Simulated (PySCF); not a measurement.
C₇H₁₁ClOSi

```xyz
21

C     4.6920   -1.0344    0.4536
C     3.6243   -0.5444   -0.1563
O     2.4091   -0.5180    0.4437
C     1.3545   -0.0494   -0.2587
C     0.1058   -0.0485    0.2236
Cl   -0.1734   -0.7022    1.8041
C    -1.0751    0.3975   -0.4913
C    -1.0133    1.3699   -1.4008
Si   -2.7270   -0.4358   -0.0484
C    -3.5249    0.4730    1.4141
H     4.6279   -1.4342    1.4488
H     5.6474   -1.0439   -0.0335
H     3.6622   -0.1391   -1.1636
H     1.5517    0.3175   -1.2603
H    -1.8907    1.6711   -1.9463
H    -0.1057    1.9069   -1.6286
H    -2.5160   -1.8582    0.2295
H    -3.5781   -0.2945   -1.2391
H    -2.9120    0.4135    2.3078
H    -4.4952    0.0458    1.6473
H    -3.6727    1.5244    1.1831
```

Geometry: GFN2-xTB.

Level of theory: PBE0/pcSseg-1, SCF density, gas phase, non-relativistic (PySCF).

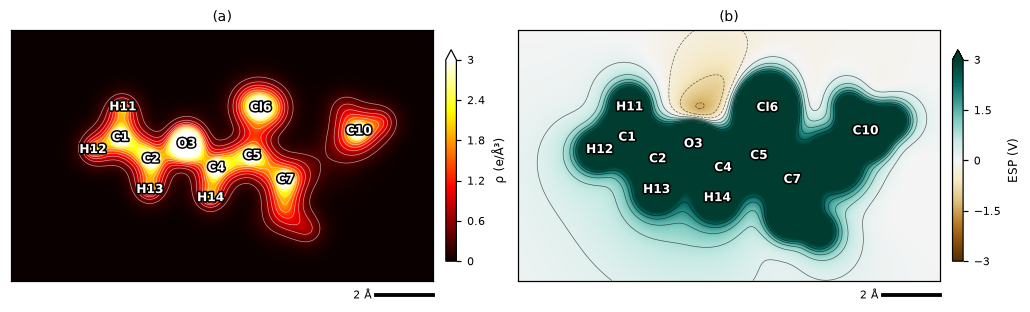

Figure 1. (a) electron density; (b) electrostatic potential on the plane of atoms C2, O3 and C4.

Interpret the plot.

Atoms in the plane: C, O, Cl and H. C–C (1.32 Å): the density is about 2.3 e/Å³ at the midpoint. C–O (1.35 Å): ρ at the midpoint is about 2.3 e/Å³, with its minimum of 2 e/Å³ about 0.5 Å from C. C–Cl (1.73 Å): ρ is about 1.4 e/Å³ halfway. C–H (1.07 Å): the density is about 2 e/Å³ at the midpoint. C–C (1.45 Å): ρ at the midpoint is about 1.9 e/Å³. In this plane, outside the dense part of the molecule, the potential is most negative (−1.4 V) near O3.

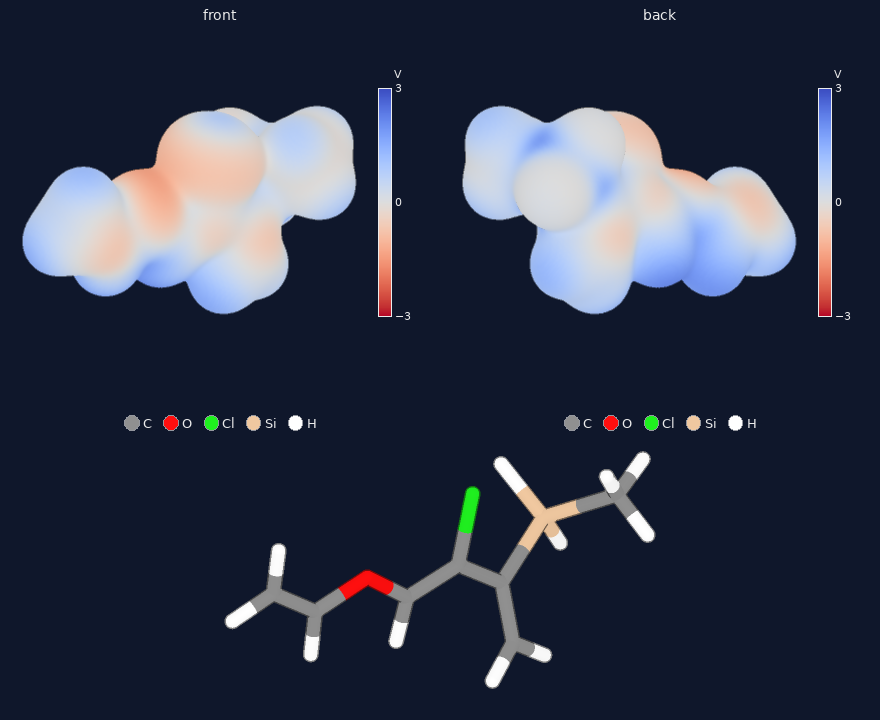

Figure 2. The electrostatic potential painted on the density surface at 0.004 e/bohr³, seen from the front and from behind; red is negative and blue positive. The bare structure is drawn below in the same view.

Describe the electrostatic potential map.

The most negative region (about −1.3 V, or −30 kcal/mol for a unit charge) lies over O3, the most positive (about +2.0 V, or +46 kcal/mol for a unit charge) over H13 and H14. Cl6 shows a σ-hole: about +0.7 V, or +16 kcal/mol for a unit charge at the tip opposite its bond, against about −0.5 V, or −12 kcal/mol for a unit charge on its flanks. O3 is a likely acceptor of a hydrogen bond.

The PBE0/pcSseg-1 NMR shielding run behind this (21 atoms in its input) took 2.1 min of wall time on one thread of Arm Neoverse N1, with a peak memory of 1.1 GiB. The host was shared with other jobs, which can slow a run.
